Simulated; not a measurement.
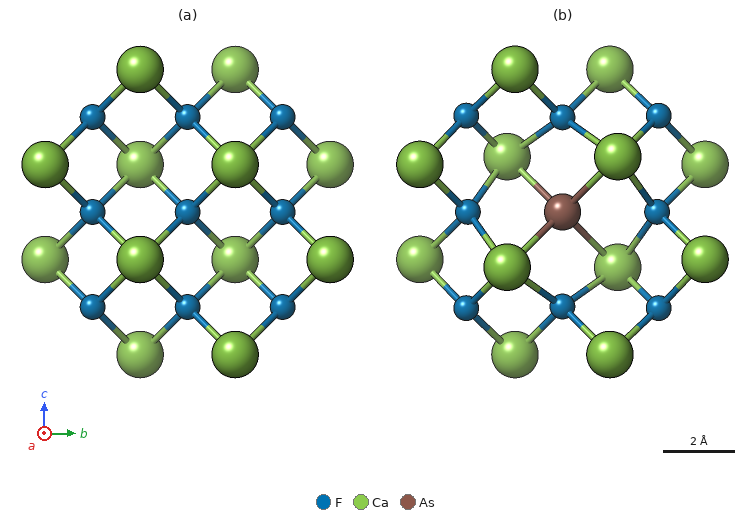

Left: perfect CaF2. Right: the same region with one point defect, after relaxing the atoms in a supercell of 96 sites. A ball-and-stick model of the atoms within 5.4 Å of one point, in a slice 3.4 Å thick across the line of sight, seen along the a axis.

All numbers below come from DFT, PBEsol, PAW, plane waves. Set-up: plane-wave cutoff 420 eV; k-point mesh 1 × 1 × 1; mesh shifted by (0.25, 0.25, 0.25); collinear spin. Fermi-Dirac smearing of 0.01 eV. A uniform background neutralises the charged cell. The axes drawn are those of the host's conventional cell.

What kind of defect was made?

A fluorine atom is replaced by arsenic.

The charge state of the cell is +1.

How does the lattice respond?

In the host the F atom has 4 Ca at 2.35 Å, 6 F at 2.71 Å; the As atom ends with 6 F at 2.70 Å, 4 Ca at 2.73 Å. Of the host's atoms, a calcium atom moves furthest from its site, by 0.39 Å. The cell's net moment is 3.00 μB.

Limits of the set-up: the cell is charged, on a uniform background, and energies carry no finite-size correction.

The run behind this (96 atoms in its input, 3 SCF iterations) took 6.5 s on one NVIDIA GB200 GPU, with 8 threads of Arm Neoverse V2. The machine was shared, so the time is rough. The program was a development build.
